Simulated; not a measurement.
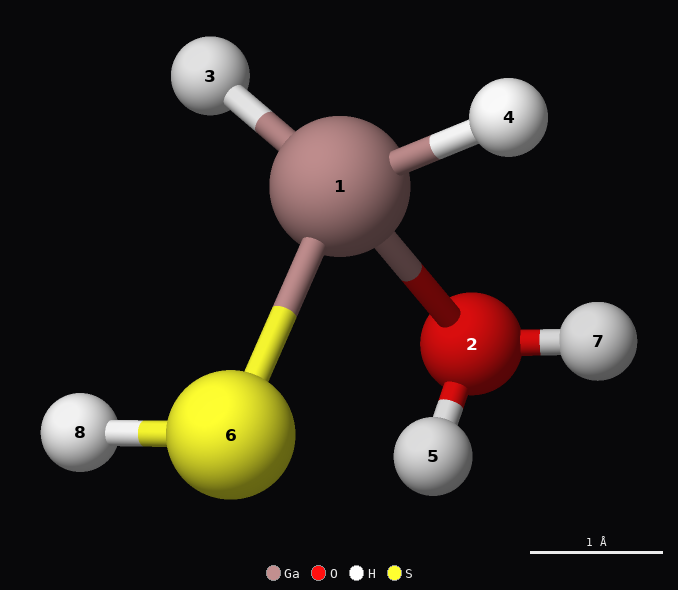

Orthographic view with a scale bar. The computed structure is the end point of a PBE0-D4/def2-TZVP optimisation.

Reconstruct the coordinates (Å) as seen: x to the right, y up, z towards the viewer, origin at the mean of the atomic positions.

```xyz
8
GaH5OS
Ga  -0.15   0.85   0.39
O    0.86  -0.34  -1.13
H   -1.13   1.69  -0.48
H    1.14   1.38   1.12
H    0.56  -1.20  -0.78
S   -0.98  -1.04   1.31
H    1.82  -0.32  -1.06
H   -2.12  -1.02   0.61
```

Run time: the PBE0-D4/def2-TZVP run behind this (8 atoms in its input) needed 45 s (wall time) on 4 threads of Intel Xeon at 2.5 GHz. The host was shared with other jobs. The program was a development build.
